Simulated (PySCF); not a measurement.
Run report: C6H5FO, NMR shielding calculation

System: C6H5FO (2-fluorophenol).
Method: GIAO LDA/pcSseg-1 NMR shielding, non-relativistic, gas phase (PySCF 2.14.0).

The geometry comes from this level: PBE0-D3(BJ)/def2-SVP. Figures and captions count atoms from 1; the log counts them from 0 in places.

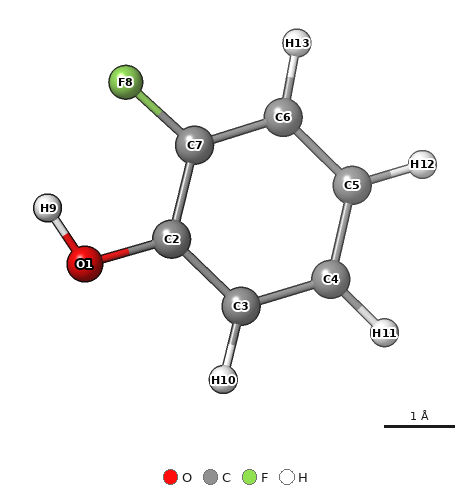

**Figure 1.** The structure (ball-and-stick view, seen at a tilt; atoms are numbered from 1 in the order of the input).

**Input**
```
{"job": {"kind": "nmr", "xc": "LDA", "basis": "pcSseg-1", "pop": false}, "charge": 0, "multiplicity": 1}
O      2.335034    -0.040279    -0.430345
C      1.015997    -0.260676    -0.288172
C      0.420519    -1.403175    -0.822203
C     -0.949053    -1.615086    -0.670626
C     -1.741283    -0.693893     0.013318
C     -1.156827     0.452760     0.554378
C      0.202725     0.648978     0.396698
F      0.809417     1.738897     0.901272
H      2.548458     0.794928     0.005034
H      1.054122    -2.114645    -1.354988
H     -1.400645    -2.514536    -1.094507
H     -2.813346    -0.862807     0.129145
H     -1.739580     1.199593     1.096776
```

The first line tells a small driver script what to run in PySCF; the rest is the geometry in Å.

**Log**
```
coarse grid: 11792 points
cycle   1  E = -403.1861137848  dE =  1.220e+00  |g| = 8.142e-01  |ddm| = 3.714e+00
cycle   2  E = -402.8561429467  dE =  3.300e-01  |g| = 1.509e+00  |ddm| = 2.107e+00
cycle   3  E = -403.2976494649  dE = -4.415e-01  |g| = 2.815e-01  |ddm| = 1.615e+00
cycle   4  E = -403.3169666584  dE = -1.932e-02  |g| = 6.691e-02  |ddm| = 3.407e-01
cycle   5  E = -403.3175734105  dE = -6.068e-04  |g| = 4.493e-02  |ddm| = 9.932e-02
cycle   6  E = -403.3180913035  dE = -5.179e-04  |g| = 9.749e-03  |ddm| = 4.927e-02
cycle   7  E = -403.3181117587  dE = -2.046e-05  |g| = 4.674e-03  |ddm| = 1.152e-02
cycle   8  E = -403.3181170683  dE = -5.310e-06  |g| = 5.314e-04  |ddm| = 4.073e-03
final grid: 116920 points
cycle   9  E = -403.4007825010  dE = -4.035e-05  |g| = 4.510e-03  |ddm| = 2.942e-02
cycle  10  E = -403.4007735779  dE =  8.923e-06  |g| = 8.135e-03  |ddm| = 1.134e-02
cycle  11  E = -403.4007868141  dE = -1.324e-05  |g| = 1.374e-03  |ddm| = 7.736e-03
cycle  12  E = -403.4007871725  dE = -3.584e-07  |g| = 3.269e-04  |ddm| = 1.578e-03
cycle  13  E = -403.4007871818  dE = -9.292e-09  |g| = 2.649e-04  |ddm| = 5.533e-04
cycle  14  E = -403.4007872008  dE = -1.904e-08  |g| = 1.899e-05  |ddm| = 2.612e-04
cycle  15  E = -403.4007872009  dE = -4.366e-11  |g| = 1.277e-05  |ddm| = 2.422e-05
```

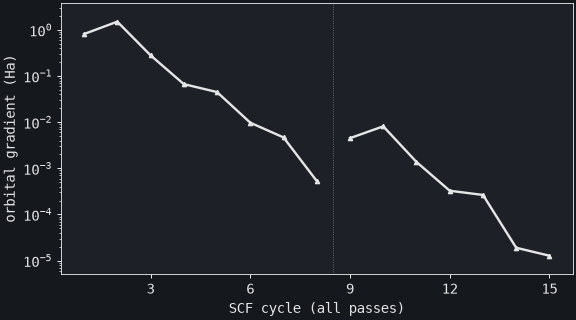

**Figure 2.** Convergence of the self-consistent field: orbital gradient against the SCF cycle. The dotted line marks the change from a coarse to the final integration grid. The first 8 cycles use a coarse grid, the final grid takes over at cycle 9, and the field converges after 15 cycles in all.

```
converged SCF energy = -403.4007872009

GIAO shielding tensors (ppm)
atom      isotropic    diamagn.    paramagn.     s11        s22        s33       span
  0 O      225.182     386.844    -161.662    171.569    203.146    300.832    129.263
  1 C       27.073     256.306    -229.233    -36.869      3.409    114.680    151.549
  2 C       57.320     254.130    -196.810    -26.469     39.972    158.457    184.926
  3 C       48.071     254.046    -205.975    -58.482     32.654    170.041    228.523
  4 C       54.469     254.755    -200.286    -44.951     40.139    168.221    213.172
  5 C       59.266     258.041    -198.775    -25.202     42.584    160.415    185.617
  6 C       18.582     253.114    -234.533    -39.616     20.473     74.889    114.505
  7 F      317.569     475.415    -157.846    254.618    279.392    418.697    164.079
  8 H       25.969      31.983      -6.014     15.895     27.609     34.404     18.509
  9 H       23.773      28.709      -4.936     20.407     23.919     26.992      6.585
 10 H       23.726      28.623      -4.897     20.558     24.538     26.081      5.524
 11 H       24.015      29.131      -5.115     20.724     25.223     26.100      5.376
 12 H       23.765      29.831      -6.066     20.590     24.022     26.684      6.094
```

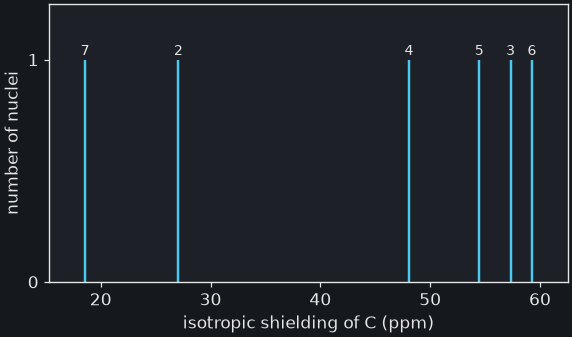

**Figure 3.** Isotropic shieldings of the carbon nuclei in this fixed geometry, labelled by atom number; shielding grows to the right, so chemical shift grows to the left. The least shielded is C7 (18.6 ppm), the most shielded C6 (59.3 ppm).

**Key numbers**

- outcome: converged
- total energy: −403.400787 hartree
- HOMO: −5.81 eV
- LUMO: −1.48 eV
- dipole moment: 0.57 D
- isotropic shielding, O: 225.2 ppm
- isotropic shielding, C: 18.6 to 59.3 ppm
- isotropic shielding, F: 317.6 ppm
- isotropic shielding, H: 23.7 to 26.0 ppm
- hardware: 1 CPU thread, shared host
- wall time: 20 s
- peak memory: 0.65 GiB
